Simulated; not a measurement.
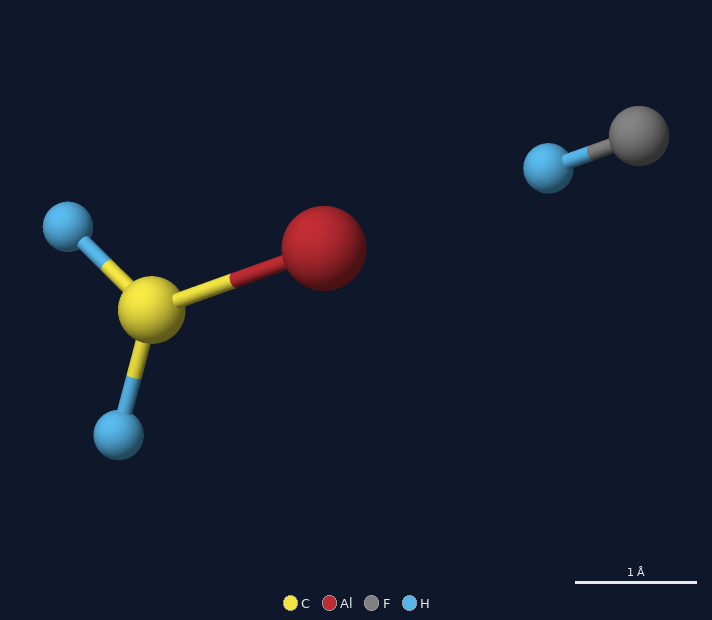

Figure made from data computed with an electronic-structure code.

Ball-and-stick drawing of a structure.

The species has charge −1 and is a spin singlet.

**Give the formula.**

CH3AlF(-), 6 atoms: 1 carbon, 3 hydrogen, 1 aluminium and 1 fluorine. Judged by distances it falls into 2 fragments: CH2Al, HF.

**Count the bonded pairs by element.**

2 C–H, 1 C–Al, 1 F–H. Sticks follow a distance rule.

Run time: the PBE0-D4/def2-TZVPD run behind this (6 atoms in its input) needed 12 s of wall time on 2 threads of Arm Neoverse V2. The host was shared, so the time is rough. The program was a development build.
